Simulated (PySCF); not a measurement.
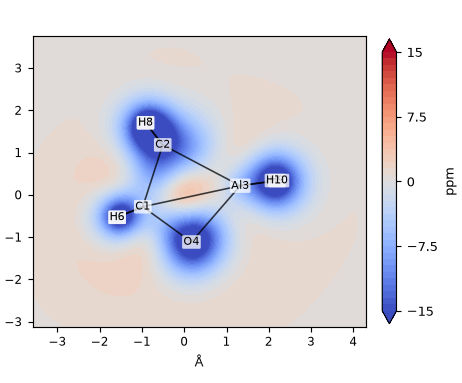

*C2H6AlO, charge −1, SMILES `C1[CH2][AlH2-][O]1`. NICSzz (the component normal to the ring) 1.0 Å above the plane of the 4-membered ring C1/C2/Al3/O4; GIAO shieldings; atoms are projected onto the map; negative values mean shielding.*

PySCF calculation, PBE/cc-pVDZ, gas phase; geometry: GFN2-xTB. The highest occupied Kohn–Sham orbital has positive energy, a self-interaction fault of such functionals for anions. No frequency check shows the geometry to be a minimum. The basis has no diffuse functions, which an anion needs.

Coordinates in Å:

```
C1      -1.2070   -0.3569   -0.0005
C2      -0.7549    1.1125    0.0003
Al3      1.0902    0.1711   -0.0001
O4      -0.0446   -1.1749    0.0003
H5      -1.8107   -0.6148    0.8847
H6      -1.8107   -0.6146   -0.8849
H7      -1.1697    1.6298    0.8774
H8      -1.1697    1.6300   -0.8770
H9       1.9585    0.3059   -1.3366
H10      1.9585    0.3056    1.3367
```

> What does the map say about the ring?

It is neither clearly shielded nor deshielded above its centre; its σ bonds alone give such values, so they don't measure π aromaticity: NICS(0) = −0.8, NICS(1) = +0.7, NICS(1)zz = +2.9 ppm.

> What absolute proton shieldings does the same calculation give?

From 26.1 ppm (H9 and H10) to 30.6 ppm (H7 and H8).

Timing: the PySCF run behind this (10 atoms in its input) needed 15 s of wall time on one thread of Arm Neoverse V1. The host was shared with other jobs.
